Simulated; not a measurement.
# Run report: Pt, band-structure calculation

- system: Pt (Fm-3m, 3 atoms in the cell)
- method: DFT PBE, scalar-relativistic, plane waves, PAW, no spin polarisation

The structure was made by a generator, so it may or may not be a known phase. Figures and captions count atoms from 1; the log counts them from 0 in places.

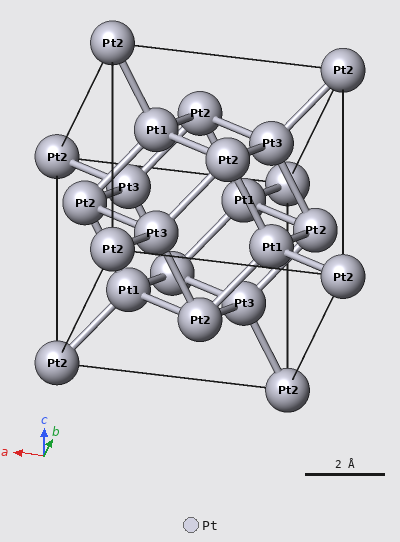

Figure 1. The structure as given in the input (ball-and-stick view of the cell 4 times as large as that of the calculation, set on its symmetry axes, seen at an oblique angle; atoms are numbered from 1 in the order of the input). An atom can appear more than once, as a periodic image.

The input
```yaml
crystal:
  lattice:
    - [0.0, 3.0351717634, 3.0351717634]
    - [3.0351717634, 0.0, 3.0351717634]
    - [3.0351717634, 3.0351717634, 0.0]
  atoms:
    - { symbol: Pt, position: [0.75, 0.75, 0.75] }
    - { symbol: Pt, position: [0.0, 0.0, 0.0] }
    - { symbol: Pt, position: [0.25, 0.25, 0.25] }
basis:
  ecutwfc: 420
kpoints:
  mp_grid: { grid: [14, 14, 14] }
  band_path:
    path:
      - [[0.0, 0.0, 0.0], [0.5, 0.0, 0.5], [0.625, 0.25, 0.625]]
      - [[0.375, 0.375, 0.75], [0.0, 0.0, 0.0], [0.5, 0.5, 0.5], [0.5, 0.25, 0.75], [0.5, 0.0, 0.5]]
    npoints: 14
hamiltonian:
  xc: pbe
scf:
  occupations: { method: gaussian, width: 0.1 }
  n_extra_bands: 7
output:
  forces: true
  stress: true
  eigenvalues: true
  populations: true
  dos: { projected: true, de: 0.02, nscf_kmesh: { grid: [17, 17, 17] } }
  bader: true
  write_density: true
  write_potential: true
  elf: true
  volumetric_format: npy
```

Run on 1 thread of Arm Neoverse N1, 60 GiB of memory available, shared host.

Command:
```bash
dft run input.yaml --threads 1 --pin off --max-ram 2560MiB --backend cpu --events-out ev --progress --plain --runs-dir out
```

Output
```
scf.n_extra_bands = 7 over 27 filled bands (N_el = 54.0): the run solves 34 bands
Engine: dft, aarch64-unknown-linux-gnu
Pseudopotentials: kind: paw
Pseudopotential: Pt, paw, valence charge 18, recommended cutoff 420 eV (normal), Pt.paw
Functional definition: PBE
  parameter kappa = 0.804
  parameter beta = 0.06672455060314922
  exchange = pbe_x(kappa = kappa, mu = beta*pi^2/3)
  correlation = pbe_c(beta = beta)
Crystal: 3 atoms, lattice volume = 55.922 Å³
Basis set: ecut = 420 eV, 1067 PW (Γ), exchange–correlation on 60×60×60 points (8 copies of the dense FFT grid, shifted against one another)
Bands: 34, of which v1, the nominal top of the filled ones, is band 27 counted from 1 (26 counted from 0)
Symmetry: 48 space group operations
Space group: Fm-3m (ITA 225), of the structure as read, at distance tolerance 3.8e-5 Å
k-points: 104 of 2744
Non-local potential: Pt, projectors of the file, l = 0: 3, l = 1: 2, l = 2: 2, l = 3: 1
PAW form: soft (Blöchl's): semilocal exchange-correlation on the pseudo side does not see the compensation charge
PAW one-centre angular grid: Pt, 590 points (default); XC on 64 Gauss nodes
Initial density: superposition of atomic densities (neutral atoms: chi_scale 0, normalization atom), corrected by the library's trained network
Initial wavefunctions: pseudopotential atomic-orbital guess
Functional: x = pbe(κ = 0.804, μ = 0.2195149727645171), c = pbe(β = 0.06672455060314922)
SCF iter   1: F=—  HF=-37567.767069 eV  |F-HF|=—  |Δ(HF+E_count)|=         —  Δρ=5.90e-3  dr2=4.77e-3  ethr=1.77e-3  ⟨swp⟩=6.0  Hψ=13515  notcnv=0  defer=27
preconditioner: auto → LDOS  [metal: Δε(μ)=0.007 eV  Ē_g=9.038 eV  σ=0.100 eV  W_gap=0.04  n_scr=14 (ndim 8)  ℏωp=27.2 eV  f_vac=0.039  D(μ)=5.56/eV (n_scr^D=64)  β→1.0]
SCF iter   2: F=—  HF=-37567.768934 eV  |F-HF|=—  |Δ(HF+E_count)|=   1.86e-3  Δρ=6.47e-4  dr2=1.27e-4  ethr=8.84e-6  ⟨swp⟩=2.5  Hψ=6864  notcnv=0  defer=29
SCF iter   3: F=—  HF=-37567.768955 eV  |F-HF|=—  |Δ(HF+E_count)|=   2.09e-5  Δρ=3.06e-4  dr2=4.59e-5  ethr=2.36e-7  ⟨swp⟩=2.0  Hψ=6081  notcnv=0  defer=29
SCF iter   4: F=—  HF=-37567.768943 eV  |F-HF|=—  |Δ(HF+E_count)|=   1.12e-5  Δρ=7.00e-5  dr2=2.80e-6  ethr=8.50e-8  ⟨swp⟩=2.1  Hψ=4955  notcnv=0  defer=29
SCF iter   5: F=—  HF=-37567.768943 eV  |F-HF|=—  |Δ(HF+E_count)|=   3.32e-8  Δρ=2.25e-5  dr2=4.28e-7  ethr=5.19e-9  ⟨swp⟩=2.4  Hψ=5180  notcnv=0  defer=29
SCF iter   6: F=-37567.768943 eV  HF=-37567.768943 eV  |F-HF|=7.39e-8  |Δ(HF+E_count)|=   3.66e-8  Δρ=9.28e-6  dr2=7.97e-8  ethr=1.85e-10  ⟨swp⟩=12.2  Hψ=23002  notcnv=0
SCF 1 converged in 6 iterations: F = -37567.768943 eV  dr2 = 7.97e-8
  greatest PAW one-centre occupation: 1.000 electrons in one spin orbital (limit 2), on the Pt atom at site 1 (counted from 0), in its partial waves of l = 0
NSCF: frozen V_eff on 86 k-points
NSCF: frozen V_eff on 165 k-points
SCF converged after 6 iterations
Free energy (F): -37567.768943 eV
Harris-Foulkes:  -37567.768943 eV  (|F-HF|=7.39e-8)
Internal energy: -37567.741133 eV  (E = F + TS)
E sigma→0 (E₀):  -37567.755038 eV
Entropy (-TS):   -0.027811 eV (-9.270 meV/atom)
Fermi energy:    17.719674 eV
--- Per-component energies (eV) ---
  E_band       = -669.139160
  E_kinetic    = 1910.223463
  E_local      = -5745.996757  (includes V_loc(G=0)·N_el)
  E_nonlocal   = 600.378709
  E_hartree    = 2169.310344
  E_xc         = -783.192832
  E_vxc        = -905.473842  (∫ρ·V_xc dr)
  E_paw        = -28362.557710  (= ΣΔE_a)
  E_vpaw       = -866.892159  (= ΣTr[D̂ρ^β])
  E_aug_tail   = 0.000586  (compensation charges beyond the density's cutoff)
  E_ewald      = -7355.906935
  E_smearing   = -0.027811  (= −TS)
  E_closure    = -0.000000  (closes the sum)
  Σ components = -37567.768943   (vs F -37567.768943, Δ=0.00e0)
--- Forces (eV/Å), atoms counted from 1 ---
  atom   1  Pt     0.00000000    -0.00000000    -0.00000000
  atom   2  Pt    -0.00000000     0.00000000    -0.00000000
  atom   3  Pt    -0.00000000     0.00000000     0.00000000
  max |Σ_I F_I| component: 9.25e-17 eV/Å
--- Stress (GPa, compression-positive) ---
        0.048588       0.000000      -0.000000
       -0.000000       0.048588       0.000000
        0.000000       0.000000       0.048588
  P = ⅓ Tr σ = 0.0486 GPa (0.486 kbar)
--- Band table (eV; the first three rows and the last of 104) ---
  k-point 0: bands = ["-80.7691", "-80.2743", "-80.2683", "-35.0319", "-35.0319", "-35.0319", "-34.5352", "-34.5352", "-34.5352", "-34.4122", "-34.4122", "-34.4122", "9.2404", "12.2212", "12.2212", "13.4990", "13.4990", "13.4990", "13.7078", "13.7078", "13.7078", "17.0083", "17.0083", "17.2892", "17.2892", "17.2892", "17.5704", "17.5704", "24.6864", "25.6348", "26.6668", "26.6668", "26.6668", "27.6578"]
  k-point 1: bands = ["-80.7690", "-80.2743", "-80.2684", "-35.0330", "-35.0330", "-35.0320", "-34.5336", "-34.5336", "-34.5313", "-34.4163", "-34.4128", "-34.4128", "9.3175", "12.2564", "12.2564", "13.3142", "13.4241", "13.4241", "13.7984", "13.7984", "13.8971", "16.9870", "16.9870", "17.1531", "17.1704", "17.1704", "17.6342", "17.6342", "24.3795", "25.5895", "26.4400", "26.5085", "26.5085", "27.7441"]
  k-point 2: bands = ["-80.7688", "-80.2743", "-80.2687", "-35.0359", "-35.0359", "-35.0320", "-34.5288", "-34.5288", "-34.5204", "-34.4276", "-34.4146", "-34.4146", "9.5442", "12.3604", "12.3604", "13.0896", "13.3057", "13.3057", "13.9631", "13.9631", "14.1289", "16.7949", "16.8279", "16.8279", "17.0327", "17.0327", "17.7098", "17.7098", "23.3422", "25.4811", "26.1816", "26.1816", "26.8379", "27.5639"]
  k-point 103: bands = ["-80.7669", "-80.2728", "-80.2722", "-35.0775", "-35.0419", "-35.0217", "-34.5473", "-34.4515", "-34.4513", "-34.4505", "-34.4497", "-34.4496", "11.9586", "12.0926", "12.3433", "12.9527", "13.1030", "14.1707", "14.5828", "14.5953", "14.6928", "15.2425", "16.0410", "16.1421", "17.1170", "17.3710", "18.3327", "18.3823", "19.0101", "19.0659", "19.2467", "27.3938", "28.8751", "29.2608"]
--- Löwdin populations: 3 sites ---
  site symbol       q [e]
     0     Pt     17.9232
     1     Pt     17.7632
     2     Pt     17.9232
  spilling = 0.007231 (of n_electrons = 54.000000)
--- Bader charges: 3 sites ---
  site symbol  charge [e]  shift [e]
     0     Pt     -0.0016     0.0005
     1     Pt      0.0033     0.0010
     2     Pt     -0.0016     0.0005
  estimated error of the sums over rays = 3.5e-4 e
```

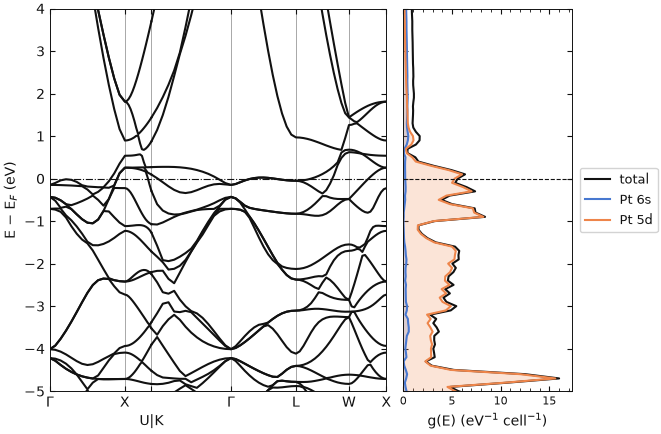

Figure 2. Band structure along Γ–X–U|K–Γ–L–W–X and density of states (projected on Löwdin-orthogonalised atomic shells), with energies from the Fermi level. Bands cross the Fermi level: a metal at this level of theory.

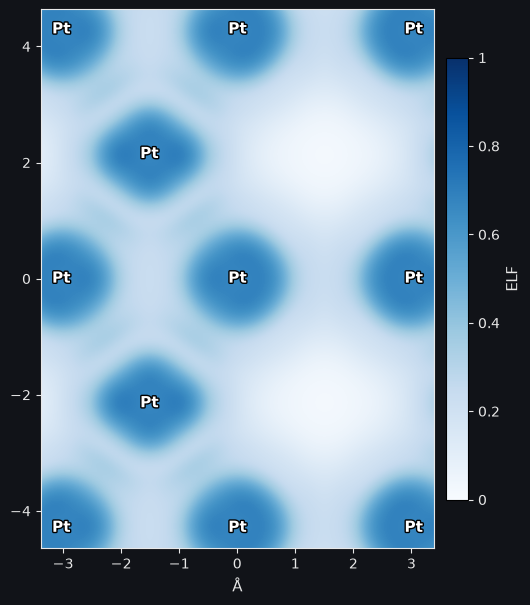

Figure 3. Electron localisation function on the (101) plane of the conventional cell. Pt–Pt (2.63 Å): the ELF is about 0.35 at the midpoint, as expected for nearly free electrons, as in a simple metal. The strong features right at Pt lie inside the PAW spheres (semicore, d or f shells) and say nothing about bonding. Core electrons are frozen (PAW), so the fields are smoothed inside the atomic spheres.

Key numbers

```json
{"quantity": "outcome", "value": "converged"}
{"quantity": "space group (tolerance 0.01 Å)", "value": "Fm-3m (225)"}
{"quantity": "electrons treated", "value": "54"}
{"quantity": "free energy", "value": "−37567.7689 eV"}
{"quantity": "Fermi energy", "value": "17.720 eV"}
{"quantity": "gap on the k-point mesh", "value": "none (metallic)"}
{"quantity": "pressure", "value": "0.05 GPa"}
{"quantity": "largest force (length of the vector)", "value": "under 0.001 eV/Å"}
{"quantity": "wall time", "value": "66 s"}
{"quantity": "peak memory", "value": "0.44 GiB"}
```

Notes

Spin–orbit coupling is left out, which matters for Pt.
